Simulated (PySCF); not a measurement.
## Run report: NaF, single-point calculation

System: NaF, multiplicity 3, SMILES [F][Na].
Method: revPBE/cc-pVTZ, UKS (PySCF 2.14.0).

The geometry is that of the parent species in another charge or spin state. The geometry comes from this level: PBE0-D4/def2-TZVP.

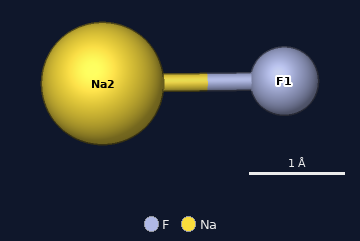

Figure 1. The structure as given in the input (ball-and-stick view, seen on its broad side; atoms are numbered from 1 in the order of the input). Sticks mark near contacts. Bond lengths as drawn: F–Na 1.92 Å.

## The input (input.py)
```python
from pyscf import gto, dft

mol = gto.Mole()
mol.atom = 'F -0.804100 0.240100 -0.422400; Na 0.833600 -0.300300 0.426500'
mol.basis = 'cc-pvtz'
mol.charge = 0
mol.spin = 2
mol.max_memory = 1860
mol.verbose = 3
mol.build()

calc0 = dft.UKS(mol)
calc0.xc = 'revpbe'
calc0.grids.level = 5
calc0.conv_tol = 1e-10
calc0.kernel()
if not calc0.converged:
    calc0 = calc0.newton().run(calc0.mo_coeff, calc0.mo_occ)

e_final = calc0.e_tot
print('E = %.10f Eh' % e_final)
```

Command:
```bash
OMP_NUM_THREADS=1 python input.py
```

## The program's output
```
WARN: HOMO -0.086599520141478 >= LUMO -0.45131103367877

WARN: HOMO -0.101863148235921 >= LUMO -0.423108377004361

WARN: HOMO -0.100028235660854 >= LUMO -0.400430079003845

WARN: HOMO -0.100201847411434 >= LUMO -0.405393610939344

WARN: HOMO -0.100214351188399 >= LUMO -0.404031336256782

WARN: HOMO -0.100185079750254 >= LUMO -0.40404566977538

WARN: HOMO -0.100194959196489 >= LUMO -0.404014253251258

WARN: HOMO -0.100192976686852 >= LUMO -0.404018782881817

WARN: HOMO -0.100193060566781 >= LUMO -0.404019158213671

WARN: HOMO -0.100193359406243 >= LUMO -0.404018040623026

WARN: HOMO -0.100193073109834 >= LUMO -0.404019104896689

WARN: HOMO -0.100193130997924 >= LUMO -0.404018747422844

WARN: HOMO -0.100193145197933 >= LUMO -0.404018732100214

converged SCF energy = -261.94450006948  <S^2> = 2.0012996  2S+1 = 3.0008663
E = -261.9445000695 Eh
```

## Key numbers

| quantity | value |
| --- | --- |
| outcome | converged |
| total energy | −261.944500 hartree |
| basis functions | 64 |
| ⟨S²⟩ | 2.001 |
| dipole moment | 1.89 D |
| hardware | 1 thread of Arm Neoverse V1, 24 GiB of memory available, shared host |
| wall time | 7.2 s |
| peak memory | 0.3 GiB |
